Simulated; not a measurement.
# Electrostatic potential of Fe(211)

A slab of Fe(211) between vacuum on both sides (PBE, 24 × 16 k-points in the plane). The curve is the electrostatic potential energy of an electron, averaged over planes parallel to the surface; zero is the Fermi level.

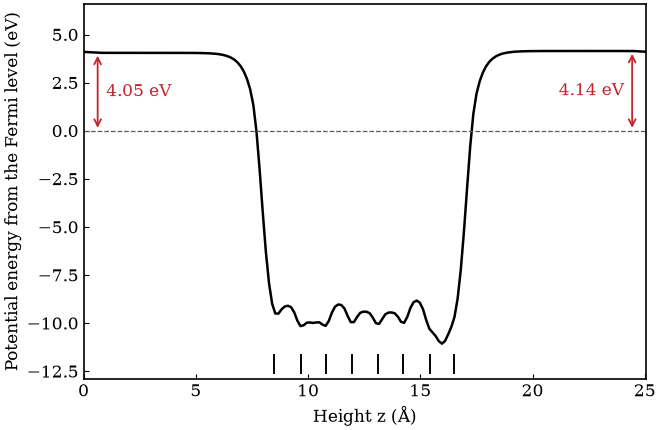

Away from the slab the potential is flat, and its height above the Fermi level is the work function: 4.14 eV on the upper face and 4.05 eV on the lower one. The difference of 0.09 eV is the step that the slab's dipole makes between its two sides. The ticks at the foot mark the eight atomic layers, 8.0 Å from the first to the last. Near the atoms the curve depends on how their cores are smoothed; only its flat parts count here.

Values given without a source come from calculations.

Run time: 11 min on 4 threads of Arm Neoverse V2, shared host (SCF and DOS, PBE, spin-polarised, Fe, 8 atoms, k-mesh 24×16×1, cutoff 420 eV).
